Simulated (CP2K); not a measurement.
# A workflow on CH6AsB (SMILES BC[AsH2])

Aim: a structure relaxation (GFN2-xTB), then molecular dynamics (GFN2-xTB) of CH6AsB. 

Program for the calculation: CP2K 2026.2.

4 further runs of the same task are left out: 2 that didn't finish, 2 set aside as unsound or not needed.

## Step 1: The molecule

The species is CH6AsB (9 atoms), meant as a singlet with charge 0. SMILES: `BC[AsH2]`. The shape comes from GFN2-xTB, which is rough for such elements, and wasn't checked as a minimum. This is one conformer, not always the lowest. The run starts from this shape.

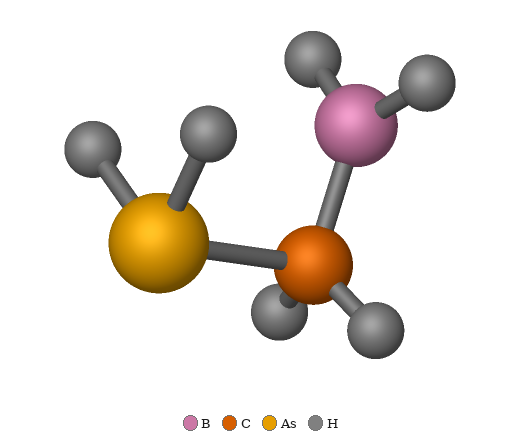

Viewed from a chosen angle; boron pink, carbon orange, arsenic amber, hydrogen grey.

## Step 2: A geometry optimisation at GFN2-xTB (run 1)

molecule.xyz reads:

```xyz
9

B     -0.416560     0.475460    -0.921020
C      0.888730     0.166800    -0.161320
As     0.125860    -0.669970     1.497590
H     -0.914660    -0.344270    -1.595690
H     -0.953030     1.506880    -0.768600
H      1.489250     1.014930     0.173560
H      1.559790    -0.583620    -0.583930
H     -0.662100    -1.736390     0.791120
H     -1.117270     0.170190     1.568290
```

mol.inp reads:

```
&GLOBAL
   PROJECT mol
   RUN_TYPE GEO_OPT
   PRINT_LEVEL LOW
&END GLOBAL

&FORCE_EVAL
   METHOD QUICKSTEP
   &DFT
      CHARGE 0
      MULTIPLICITY 1
      &QS
         METHOD XTB
         EPS_DEFAULT 1.0E-10
         &XTB
            GFN_TYPE TBLITE
            &TBLITE
               METHOD GFN2
            &END TBLITE
            CHECK_ATOMIC_CHARGES F
         &END XTB
      &END QS
      &POISSON
         PERIODIC NONE
         POISSON_SOLVER ANALYTIC
      &END POISSON
      &SCF
         SCF_GUESS ATOMIC
         EPS_SCF 1.0E-07
         MAX_SCF 150
         ADDED_MOS 2
         &DIAGONALIZATION
            ALGORITHM STANDARD
         &END DIAGONALIZATION
         &MIXING
            METHOD DIRECT_P_MIXING
            ALPHA 0.4
         &END MIXING
         &SMEAR ON
            METHOD FERMI_DIRAC
            ELECTRONIC_TEMPERATURE [K] 300
         &END SMEAR
      &END SCF
      &PRINT
         &MOMENTS
            PERIODIC F
            REFERENCE COM
            MAX_MOMENT 1
         &END MOMENTS
         &MULLIKEN OFF
         &END MULLIKEN
         &HIRSHFELD OFF
         &END HIRSHFELD
      &END PRINT
   &END DFT
   &SUBSYS
      &CELL
         ABC [angstrom] 18.7 19.2 19.2
         PERIODIC NONE
      &END CELL
      &TOPOLOGY
         COORD_FILE_NAME molecule.xyz
         COORD_FILE_FORMAT XYZ
         &CENTER_COORDINATES
         &END CENTER_COORDINATES
      &END TOPOLOGY
   &END SUBSYS
&END FORCE_EVAL

&MOTION
   &GEO_OPT
      OPTIMIZER BFGS
      MAX_ITER 100
      MAX_FORCE 4.5E-04
      RMS_FORCE 3.0E-04
   &END GEO_OPT
   &PRINT
      &TRAJECTORY
         &EACH
            GEO_OPT 1
         &END EACH
      &END TRAJECTORY
      &FORCES ON
         &EACH
            GEO_OPT 1
         &END EACH
      &END FORCES
      &RESTART OFF
      &END RESTART
      &RESTART_HISTORY OFF
      &END RESTART_HISTORY
   &END PRINT
&END MOTION
```

The run is started by

```bash
$ OMP_NUM_THREADS=1 cp2k.psmp mol.inp > mol.out
```

Log:

```text
CP2K| version string:                                       CP2K version 2026.2
[...]
 GLOBAL| Method name                                                        CP2K
[...]
 GLOBAL| Run type                                                        GEO_OPT
[...]
                             - Atoms:                                          9
[...]
                             - Spherical basis functions:                     23
[...]
 Number of electrons:                                                         18
[...]
  *** SCF run converged in    17 steps ***
[...]
 ENERGY| Total FORCE_EVAL ( QS ) energy [hartree]             -8.773414452354771
[...]
 OPT| Step number                                                              0
[...]
 OPT| Total energy [hartree]                                       -8.7734144524
[...]
 OPT| Step number                                                              1
[...]
 OPT| Total energy [hartree]                                       -8.7734154116
[...]
 ***                    GEOMETRY OPTIMIZATION COMPLETED                      ***
[...]
  *** SCF run converged in     1 steps ***
[...]
  Fermi energy:                                                -0.26544118025219
[...]
 TB_DIPOLE| Moment [Debye]          0.71208236      -0.29497969       0.74403271
 TB_DIPOLE| Derivative [a.u.]       0.00000000       0.00000000       0.00000000
 ENERGY| Total FORCE_EVAL ( QS ) energy [hartree]             -8.773415411591500
[...]
```

It took 0.3 s on 1 thread of Arm Neoverse V1, shared host.

## Step 3: A short trajectory at GFN2-xTB (LANGEVIN dynamics) (run 2)

molecule.xyz reads:

```xyz
9

B      8.711795    10.189775     8.693233
C     10.017575     9.881595     9.452109
As     9.254712     9.044477    11.111481
H      8.214437     9.371051     8.017650
H      8.175599    11.221220     8.844725
H     10.617972    10.729671     9.787302
H     10.688614     9.131269     9.029729
H      8.466426     7.978423    10.404742
H      8.011540     9.885322    11.182331
```

qs.inp reads:

```
&FORCE_EVAL
  METHOD QS
  &DFT
    # Quickstep
    &QS
      METHOD XTB
      EPS_DEFAULT 1.0E-10
      &XTB
        GFN_TYPE TBLITE
        &TBLITE
          METHOD GFN2
        &END TBLITE
        CHECK_ATOMIC_CHARGES F
      &END XTB
    &END QS
    # cluster boundary conditions
    &POISSON
      PERIODIC NONE
      POISSON_SOLVER ANALYTIC
    &END POISSON
    # self-consistent field
    &SCF
      SCF_GUESS ATOMIC
      EPS_SCF 1.0E-07
      MAX_SCF 150
      ADDED_MOS 2
      &DIAGONALIZATION
        ALGORITHM STANDARD
      &END DIAGONALIZATION
      &MIXING
        METHOD DIRECT_P_MIXING
        ALPHA 0.4
      &END MIXING
      &SMEAR ON
        METHOD FERMI_DIRAC
        ELECTRONIC_TEMPERATURE [K] 300
      &END SMEAR
    &END SCF
    &PRINT
      &MOMENTS
        PERIODIC F
        REFERENCE COM
        MAX_MOMENT 1
      &END MOMENTS
      &MULLIKEN OFF
      &END MULLIKEN
      &HIRSHFELD OFF
      &END HIRSHFELD
    &END PRINT
  &END DFT
  &SUBSYS
    &CELL
      ABC 18.7 19.2 19.2
      PERIODIC NONE
    &END CELL
    &TOPOLOGY
      COORD_FILE_NAME molecule.xyz
      COORD_FILE_FORMAT XYZ
      &CENTER_COORDINATES
      &END CENTER_COORDINATES
    &END TOPOLOGY
  &END SUBSYS
&END FORCE_EVAL
# ionic moves
&MOTION
  &MD
    ENSEMBLE LANGEVIN
    STEPS 30
    TIMESTEP 1
    TEMPERATURE 800
    &LANGEVIN
      GAMMA 0.01
    &END LANGEVIN
  &END MD
  # extra output
  &PRINT
    &TRAJECTORY
      &EACH
        MD 1
      &END EACH
    &END TRAJECTORY
    &FORCES ON
      &EACH
        MD 1
      &END EACH
    &END FORCES
    &RESTART OFF
    &END RESTART
    &RESTART_HISTORY OFF
    &END RESTART_HISTORY
  &END PRINT
&END MOTION
&GLOBAL
  PROJECT_NAME qs
  RUN_TYPE MD
  PRINT_LEVEL LOW
  SEED 4077
&END GLOBAL
```

The run is started by

```bash
$ OMP_NUM_THREADS=1 cp2k.psmp -i qs.inp > qs.out 2>&1
```

Log:

```text
CP2K| version string:                                       CP2K version 2026.2
[...]
 GLOBAL| Method name                                                        CP2K
[...]
 GLOBAL| Run type                                                             MD
[...]
                             - Atoms:                                          9
[...]
                             - Spherical basis functions:                     23
[...]
 Number of electrons:                                                         18
[...]
  *** SCF run converged in    17 steps ***
[...]
 ENERGY| Total FORCE_EVAL ( QS ) energy [hartree]             -8.773415411762112
[...]
 MD| Step number                                                               1
[...]
  *** SCF run converged in    12 steps ***
[...]
  Fermi energy:                                                -0.26184981984900
[...]
 TB_DIPOLE| Moment [Debye]          0.87040763      -0.15933176       0.54094020
 TB_DIPOLE| Derivative [a.u.]      -0.00028173       0.00017714      -0.00036988
 ENERGY| Total FORCE_EVAL ( QS ) energy [hartree]             -8.754838506175759
[...]
 MD| Temperature [K]                             770.978884           651.406557
[...]
```

Wall time 1.3 s (1 thread of Arm Neoverse V1, shared host).

The path in brief:

```
step  potential energy change (eV)  largest force (eV/Å)  temperature (K)
   0                        0.0000                0.0069              800
   2                        0.1784                1.5394              669
   4                        0.3687                1.8138              460
   6                        0.4085                1.5264              516
   8                        0.5641                2.3492              405
  10                        0.6602                3.0935              406
  12                        0.3473                1.3310              812
  14                        0.4160                1.9353              709
  16                        0.5086                2.9290              536
  18                        0.3575                2.8261              689
  20                        0.3196                2.0515              804
  22                        0.5238                4.2277              683
  24                        0.3046                1.2483              901
  26                        0.4422                2.3722              774
  28                        0.5989                3.1988              649
  30                        0.5055                2.5464              771
```

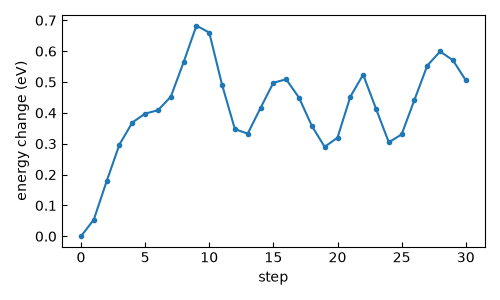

Energy along the run.

## Step 4: Results

| quantity | value |
| --- | --- |
| run 1, GFN2-xTB: total energy at the end | -8.77342 Eh |
| run 1, GFN2-xTB: dipole moment (from atomic charges alone) | 1.07 D |
| run 2, GFN2-xTB: potential energy of the last frame | -8.75484 Eh |

What this shows: The dipole (run 1, GFN2-xTB) comes from point charges on the atoms alone, without atomic dipoles, so it is partial. The optimisation (run 1, GFN2-xTB) took 1 steps and changed the energy by -0.000 eV. The run spans only 30 fs, so it is not equilibrated: the temperature averages 718 K over its second half, against 800 K at the start.
